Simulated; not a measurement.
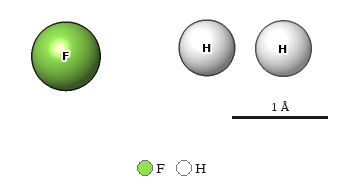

Fig. 1: The input geometry (ball-and-stick view, seen at a tilt).

# Run report: H₂F (charge −1), geometry relaxation

System: H₂F, charge −1.
Method: UKS BHLYP-D4/def2-SVP.

It belongs to a series of runs on one base structure; here: start relaxed.

The input
```yaml
crystal:
  periodic: [false, false, false]
  atoms:
    - { symbol: F, position_ang: [-0.0704, 0.0421, -1.3567] }
    - { symbol: H, position_ang: [0.0387, -0.0231, 1.1141] }
    - { symbol: H, position_ang: [0.0317, -0.019, 0.2427] }
total_charge: -1
magnetization:
  spin_polarized: true
basis:
  gaussian: { orbitals: def2-SVP }
hamiltonian:
  xc: bhlyp
  dispersion: d4
relax:
  f_tol: 0.02
  max_steps: 40
```

Hardware: 1 CPU thread, shared host.

Run as:
```bash
dft run input.yaml --threads 1 --pin off --max-ram 2048MiB --backend cpu --events-out ev --progress --plain --runs-dir out
```

Log
```
Error: YAML parse error: error: line 13 column 7: hamiltonian.xc: unknown variant `bhlyp`, expected one of `lda`, `lda-pw`, `pw92`, `pbe`, `pbesol`, `rpbe`, `revpbe`, `blyp`, `pbe0`, `revpbe0`, `b3lyp`, `b3lyp5`, `hse06`, `wpbeh`, `hiss`, `lc_wpbe`, `cam_b3lyp`, `hf`, `r2scan`, `r2scanh`, `r2scan0`, `r2scan50`
  --> <input>:13:7
   |
11 |   gaussian: { orbitals: def2-SVP }
12 | hamiltonian:
13 |   xc: bhlyp
   |       ^ hamiltonian.xc: unknown variant `bhlyp`, expected one of `lda`, `lda-pw`, `pw92`, `pbe`, `pbesol`, `rpbe`, `revpbe`, `blyp`, `pbe0`, `revpbe0`, `b3lyp`, `b3lyp5`, `hse06`, `wpbeh`, `hiss`, `lc_wpbe`, `cam_b3lyp`, `hf`, `r2scan`, `r2scanh`, `r2scan0`, `r2scan50`
14 |   dispersion: d4
15 | relax:
   |
```

What the run reported

- outcome: refused by the program

The program refused the input: “YAML parse error: error: line 13 column 7: hamiltonian.xc: unknown variant `bhlyp`, expected one of `lda`, `lda-pw`, `pw92`, `pbe`, `pbesol`, `rpbe`, `revpbe`, `blyp`, `pbe0`, `revpbe0`, `b3lyp`, `b3lyp5`, `hse06`, `wpbeh`, `hiss`, `lc_wpbe`, `cam_b3lyp`, `hf`, `r2scan`, `r2scanh`, `r2scan0`, `r2scan50` --> …”

Cost: the BHLYP-D4/def2-SVP relaxation behind this (3 atoms in its input) lasted 0.01 s of wall time on one thread (processor not recorded). The program was a development build.
